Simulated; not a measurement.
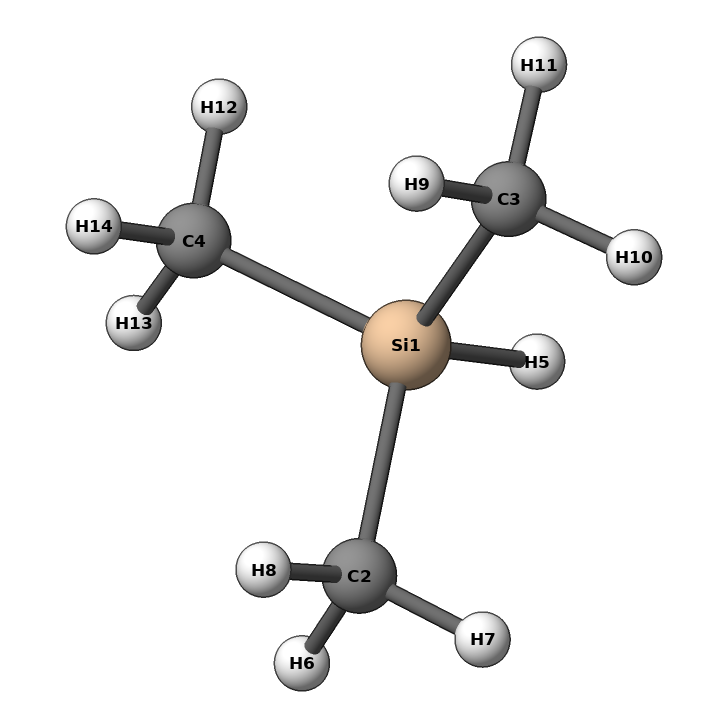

The questions are on Mulliken charges. The geometry was computed by an optimisation with PBE0-D4/def2-TZVP. Level of theory: RKS PBE0-D4/def2-TZVP.

List the Mulliken charges.

```json
{"atom": "Si1", "value (e)": "0.32"}
{"atom": "C2", "value (e)": "−0.49"}
{"atom": "C3", "value (e)": "−0.49"}
{"atom": "C4", "value (e)": "−0.49"}
{"atom": "H5", "value (e)": "−0.05"}
{"atom": "H6", "value (e)": "0.14"}
{"atom": "H7", "value (e)": "0.14"}
{"atom": "H8", "value (e)": "0.13"}
{"atom": "H9", "value (e)": "0.13"}
{"atom": "H10", "value (e)": "0.14"}
{"atom": "H11", "value (e)": "0.14"}
{"atom": "H12", "value (e)": "0.14"}
{"atom": "H13", "value (e)": "0.14"}
{"atom": "H14", "value (e)": "0.13"}
```

Mulliken values depend strongly on the basis set and can even reverse the polarity of a bond.

Cost: the PBE0-D4/def2-TZVP vibrational analysis behind this (14 atoms in its input) took 3.5 min of wall time on 8 threads of Intel Xeon at 2.5 GHz. The host was shared with other jobs. The program was a development build.
